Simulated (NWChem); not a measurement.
# C2H2BCl2 (SMILES C=[C]B(Cl)Cl): levels of theory compared

Aim: a comparison of 4 runs (UHF/def2-SVP, U-r2SCAN/def2-TZVP, UPBE0/6-31G, UPBE0/def2-SVP) of C2H2BCl2. 

The calculation is run with NWChem 7.3.0.

## Step 1: The system as given

The species is C2H2BCl2 (7 atoms), meant as a doublet with charge 0. As SMILES, `C=[C]B(Cl)Cl`. The shape is that of a GFN2-xTB optimisation.

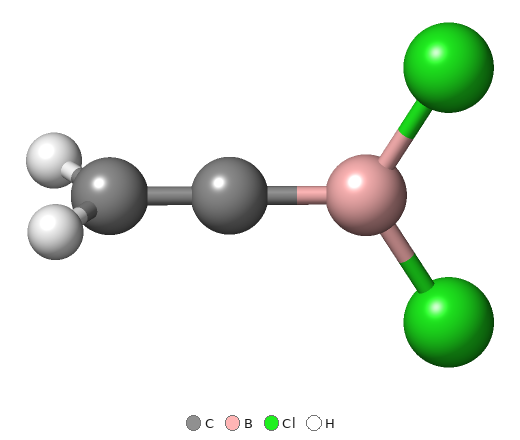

The structure, seen from a chosen angle (carbon grey, boron pink, chlorine green, hydrogen white).

## Step 2: Energy and forces at UHF/def2-SVP (run 1)

The input, input.nw:

```
start input
title "C2H2BCl2 hf"
memory stack 880 mb heap 220 mb global 1100 mb

geometry noautosym nocenter noautoz
   C        0.050530       0.073190       1.443860
   C        0.004130       0.008110       0.161480
   B       -0.046370      -0.065900      -1.300220
   Cl      -0.214060      -1.608390      -2.104860
   Cl       0.062960       1.386980      -2.265170
   H        0.976610       0.017950       2.004660
   H       -0.833790       0.188060       2.060260
end

basis spherical bse
   * library def2-SVP
end

scf
   nopen 1
   uhf
   thresh 1e-08
   maxiter 80
end

task scf gradient
```

Started as:

```sh
$ nwchem input.nw > input.out
```

The log of the run:

```text
[...]
  functions       =    88
[...]
  wavefunction    = UHF
[...]
         Total SCF energy =  -1020.241907850772
      One electron energy =  -1840.665582841388
      Two electron energy =    602.057617713940
 Nuclear repulsion energy =    218.366057276676
                       Sz =      0.5000
                 Sz(Sz+1) =      0.7500
                      S^2 =      0.8920
[...]
                         UHF ENERGY GRADIENTS
    atom               coordinates                        gradient
                 x          y          z           x          y          z
   1 C       0.095488   0.138309   2.728500   -0.001172  -0.001804  -0.035676
   2 C       0.007805   0.015326   0.305153    0.000123   0.000209   0.003454
   3 B      -0.087627  -0.124533  -2.457060    0.000530   0.001035   0.018718
   4 Cl     -0.404515  -3.039416  -3.977609    0.001075   0.009320   0.005267
   5 Cl      0.118977   2.621012  -4.280551   -0.000601  -0.008850   0.006341
   6 H       1.845525   0.033921   3.788258   -0.004646   0.000486   0.001134
   7 H      -1.575635   0.355382   3.893327    0.004690  -0.000397   0.000763
[...]
```

Run time: 18 s. Hardware: 1 thread of Intel Xeon 6975P-C (Granite Rapids), shared host; peak memory 0.099 GiB.

## Step 3: Energy and gradient at U-r2SCAN/def2-TZVP (run 2)

The input, mol.xyz:

```xyz
7
C2H2BCl2 gradient
C      0.050530     0.073190     1.443860
C      0.004130     0.008110     0.161480
B     -0.046370    -0.065900    -1.300220
Cl    -0.214060    -1.608390    -2.104860
Cl     0.062960     1.386980    -2.265170
H      0.976610     0.017950     2.004660
H     -0.833790     0.188060     2.060260
```

The input, mol.nw:

```
start mol
title "C2H2BCl2 gradient"
memory stack 880 mb heap 220 mb global 1100 mb

geometry noautosym nocenter noautoz
 load mol.xyz
end

basis spherical bse
 C library def2-TZVP
 B library def2-TZVP
 Cl library def2-TZVP
 H library def2-TZVP
end

dft
 xc r2scan
 mult 2
 grid fine
 convergence energy 1e-08
 maxiter 100
 mulliken
 print low
end

task dft gradient
```

Started as:

```sh
$ nwchem mol.nw > mol.out
```

The log of the run:

```text
[...]
 d= 0,ls=0.0,diis     1  -1022.5455944389 -1.24D+03  2.30D-03  3.12D-01     9.0
[...]
 d= 0,ls=0.0,diis    13  -1022.6132266391 -5.78D-09  1.89D-07  2.00D-09   111.2
[...]
         Total DFT energy =    -1022.613226639095
      One electron energy =    -1841.976711658691
           Coulomb energy =      673.074495960233
    Exchange-Corr. energy =      -72.077068217313
 Nuclear repulsion energy =      218.366057276676
[...]
      Total Density - Mulliken Population Analysis
     ---------------------------------------------
    Atom       Charge   Shell Charges
 -----------   ------   -------------------------------------------------------
    1 C    6     6.24   0.86  1.12  0.53  0.60  0.12  1.32  1.23  0.42  0.02  0.03  0.01
    2 C    6     5.94   0.86  1.11  0.58  0.53  0.07  1.23  1.25  0.24  0.01  0.05  0.01
    3 B    5     4.88   0.91  1.06  0.51  0.34  0.00  0.98  0.73  0.10  0.07  0.15  0.02
    4 Cl  17    17.12   2.01  0.44  1.52  1.12  0.83  4.19  1.66  1.12  2.85  1.33  0.01  0.03  0.00
    5 Cl  17    17.12   2.01  0.44  1.52  1.12  0.83  4.19  1.66  1.12  2.85  1.33  0.01  0.03  0.00
    6 H    1     0.85   0.27  0.48  0.08  0.02
    7 H    1     0.85   0.27  0.48  0.08  0.02
[...]
      <S2> =      0.7580 (Exact =     0.7500)
                         DFT ENERGY GRADIENTS
    atom               coordinates                        gradient
                 x          y          z           x          y          z
   1 C       0.095488   0.138309   2.728500   -0.000250  -0.000487  -0.009678
   2 C       0.007805   0.015326   0.305153   -0.000156  -0.000126  -0.003049
   3 B      -0.087627  -0.124533  -2.457060    0.000210   0.000508   0.008512
   4 Cl     -0.404515  -3.039416  -3.977609    0.000664   0.005921   0.002404
   5 Cl      0.118977   2.621012  -4.280551   -0.000412  -0.005745   0.003114
   6 H       1.845525   0.033921   3.788258   -0.005342   0.000466  -0.000450
   7 H      -1.575635   0.355382   3.893327    0.005286  -0.000538  -0.000853
 Task  times  cpu:      140.4s     wall:      140.4s
 Total times  cpu:      140.4s     wall:      140.4s
```

Run time: 2.4 min. Hardware: 1 thread of Intel Xeon 6975P-C (Granite Rapids), shared host; peak memory 0.16 GiB.

## Step 4: Energy and gradient at UPBE0/6-31G (run 3)

The input, mol.nw:

```
start mol
title "C2H2BCl2"
memory 2200 mb
geometry units angstrom noautosym nocenter noautoz
  C     0.050530    0.073190    1.443860
  C     0.004130    0.008110    0.161480
  B    -0.046370   -0.065900   -1.300220
  Cl   -0.214060   -1.608390   -2.104860
  Cl    0.062960    1.386980   -2.265170
  H     0.976610    0.017950    2.004660
  H    -0.833790    0.188060    2.060260
end
basis spherical bse
  * library 6-31G
end
dft
  xc pbe0
  mult 2
  grid xfine
  convergence energy 1e-08
  maxiter 100
  mulliken
end
task dft gradient
```

Started as:

```sh
$ nwchem mol.nw > mol.out
```

The log of the run:

```text
[...]
          Wavefunction type:  spin polarized.
          No. of atoms     :     7
          No. of electrons :    53
[...]
          Charge           :     0
          Spin multiplicity:     2
[...]
          AO basis - number of functions:    57
[...]
              XC Information
              --------------
                         PBE0 Method XC Functional
                     Hartree-Fock (Exact) Exchange  0.250
          PerdewBurkeErnzerhof Exchange Functional  0.750
            Perdew 1991 LDA Correlation Functional  1.000 local
           PerdewBurkeErnz. Correlation Functional  1.000 non-local
[...]
 d= 0,ls=0.0,diis     1  -1022.0577419745 -1.24D+03  1.50D-02  1.34D-01     2.0
[...]
 d= 0,ls=0.0,diis    13  -1022.1404322008 -3.61D-10  2.28D-07  3.83D-11    22.7
[...]
         Total DFT energy =    -1022.140432200832
      One electron energy =    -1841.369644778761
           Coulomb energy =      672.614644134032
    Exchange-Corr. energy =      -71.751488832779
 Nuclear repulsion energy =      218.366057276676
[...]
      Total Density - Mulliken Population Analysis
     ---------------------------------------------
    Atom       Charge   Shell Charges
 -----------   ------   -------------------------------------------------------
    1 C    6     6.44   2.00  0.69  2.10  0.60  1.05
    2 C    6     5.85   2.00  0.73  1.93  0.56  0.63
    3 B    5     5.13   2.00  0.61  1.54  0.31  0.67
    4 Cl  17    17.00   2.00  2.00  5.97  1.40  3.65  0.56  1.43
    5 Cl  17    17.00   2.00  2.00  5.97  1.40  3.65  0.56  1.43
    6 H    1     0.78   0.52  0.26
    7 H    1     0.78   0.52  0.26
[...]
      <S2> =      0.7584 (Exact =     0.7500)
[...]
  wavefunction    = open shell
                         DFT ENERGY GRADIENTS
    atom               coordinates                        gradient
                 x          y          z           x          y          z
   1 C       0.095488   0.138309   2.728500   -0.000681  -0.001107  -0.021936
   2 C       0.007805   0.015326   0.305153    0.000388   0.000660   0.012346
   3 B      -0.087627  -0.124533  -2.457060   -0.000512  -0.000570  -0.013099
   4 Cl     -0.404515  -3.039416  -3.977609    0.002541   0.023014   0.011838
   5 Cl      0.118977   2.621012  -4.280551   -0.001601  -0.021813   0.014342
   6 H       1.845525   0.033921   3.788258   -0.005329   0.000405  -0.001541
   7 H      -1.575635   0.355382   3.893327    0.005194  -0.000590  -0.001951
[...]
```

It took 27 s on 1 thread of Intel Xeon 6975P-C (Granite Rapids), shared host; peak memory 0.13 GiB.

## Step 5: Energy and gradient at UPBE0/def2-SVP (run 4)

The input, struct.xyz:

```xyz
7
C2H2BCl2
C      0.050530     0.073190     1.443860
C      0.004130     0.008110     0.161480
B     -0.046370    -0.065900    -1.300220
Cl    -0.214060    -1.608390    -2.104860
Cl     0.062960     1.386980    -2.265170
H      0.976610     0.017950     2.004660
H     -0.833790     0.188060     2.060260
```

The input, run.py:

```python
from ase.io import read
from ase.calculators.nwchem import NWChem

atoms = read('struct.xyz')

calc = NWChem(
    label='struct',
    theory='dft',
    memory='2200 mb',
    basis='def2-SVP',
    basispar='spherical bse',
    dft={'xc': 'pbe0', 'mult': '2', 'grid': 'xfine', 'convergence': 'energy 1e-08', 'iterations': '100', 'mulliken': None},
)
atoms.calc = calc

forces = atoms.get_forces()
print("Total energy (eV):", round(atoms.get_potential_energy(), 6))
print("forces (eV/A):")
for s, f in zip(atoms.symbols, forces):
    print(f"{s:2s} {f[0]:10.5f} {f[1]:10.5f} {f[2]:10.5f}")
```

Started as:

```sh
$ export ASE_NWCHEM_COMMAND="nwchem PREFIX.nwi > PREFIX.nwo"
$ python run.py
```

The log of the run:

```text
Total energy (eV): -27806.694438
forces (eV/A):
C     0.02175    0.03764    0.74649
C    -0.00283   -0.00843   -0.13848
B    -0.02108   -0.04124   -0.72891
Cl   -0.03492   -0.30684   -0.14167
Cl    0.02072    0.29619   -0.17854
H     0.58076   -0.04263    0.20106
H    -0.56441    0.06525    0.23994
```

The calculator wrote struct.nwi:

```
title "struct"

permanent_dir struct

scratch_dir struct

start struct

geometry units angstrom nocenter noautosym noautoz
  C  5.0529999999999999e-02 7.3190000000000005e-02 1.4438599999999999e+00
  C  4.1300000000000000e-03 8.1099999999999992e-03 1.6148000000000001e-01
  B  -4.6370000000000001e-02 -6.5900000000000000e-02 -1.3002199999999999e+00
  Cl -2.1406000000000000e-01 -1.6083900000000000e+00 -2.1048600000000000e+00
  Cl 6.2960000000000002e-02 1.3869800000000001e+00 -2.2651699999999999e+00
  H  9.7660999999999998e-01 1.7950000000000001e-02 2.0046599999999999e+00
  H  -8.3379000000000003e-01 1.8806000000000000e-01 2.0602600000000000e+00
end

memory 2200 mb

basis spherical bse noprint
   * library def2-SVP
end

dft
  xc pbe0
  mult 2
  grid xfine
  convergence energy 1e-08
  iterations 100
  mulliken
end

task dft gradient
```

struct.nwo:

```text
Northwest Computational Chemistry Package (NWChem) 7.3.0
             --------------------------------------------------------

           Job information
           ---------------

    nwchem branch   = 7.3.0
    use scalapack   = T
    input           = struct.nwi
    prefix          = struct.
    data base       = struct/struct.db
    status          = startup
    nproc           =        1

           Memory information
           ------------------

    heap     =     72089596 doubles =      550.0 Mbytes
    stack    =     72089601 doubles =      550.0 Mbytes
    global   =    144179200 doubles =     1100.0 Mbytes (distinct from heap & stack)
    total    =    288358397 doubles =     2200.0 Mbytes
    verify   = yes
    hardfail = no

[... 123 lines left out ...]
          Convergence on energy requested:  1.00D-08
[... 26 lines left out ...]
          Convergence Information
[... 30 lines left out ...]
 1-e energy   =   -1838.349557
[... 65 lines left out ...]
      One electron energy =    -1841.293382018116
[... 8 lines left out ...]
                    DFT Final Alpha Molecular Orbital Analysis
[... 1400 lines left out ...]
          Convergence on gradient requested:  5.00D-04
[... 27 lines left out ...]
          total energy or number of iterations.
[... 38 lines left out ...]
                 ----------------------------------------
                 |  Time  |  1-e(secs)   |  2-e(secs)   |
                 ----------------------------------------
                 |  CPU   |       0.00   |       1.43   |
                 ----------------------------------------
                 |  WALL  |       0.00   |       1.43   |
                 ----------------------------------------

 Task  times  cpu:       39.6s     wall:       39.6s
 Total times  cpu:       39.7s     wall:       39.7s
```

It took 41 s on 1 thread of Intel Xeon 6975P-C (Granite Rapids), shared host; peak memory 0.14 GiB.

## Step 6: All runs side by side

| run | level | iteration cap | module | energy (Eh) | dipole moment (D) | HOMO energy (eV) | LUMO energy (eV) | wall time |
| --- | --- | --- | --- | --- | --- | --- | --- | --- |
| 1 | UHF/def2-SVP | 80 | scf | -1020.241908 | 2.33 | -10.47 | 0.78 | 18 s |
| 2 | U-r2SCAN/def2-TZVP | 100 | dft | -1022.613227 | – | – | – | 2.4 min |
| 3 | UPBE0/6-31G | 100 | dft | -1022.140432 | 3.05 | -7.24 | -3.75 | 27 s |
| 4 | UPBE0/def2-SVP | 100 | dft | -1021.877181 | 2.27 | -7.15 | -3.54 | 41 s |

## Step 7: Outcome

```
                                 quantity           value
                      run 4: total energy  -1021.87718 Eh
                     run 4: dipole moment          2.27 D
run 4: HOMO energy (highest over α and β)        -7.15 eV
 run 4: LUMO energy (lowest over α and β)        -3.54 eV
                              run 4: ⟨S²⟩           0.758
          run 4: largest force on an atom      0.748 eV/Å
```

**Reading.** Over runs 1, 3, 4 the dipole moment (its size) runs from 2.27 D (UPBE0/def2-SVP) to 3.05 D (UPBE0/6-31G). Totals of different functionals can't be ranked against each other. Spin contamination of the reference: run 1 ⟨S²⟩ = 0.89. All runs together took 3.8 min, the longest 2.4 min.
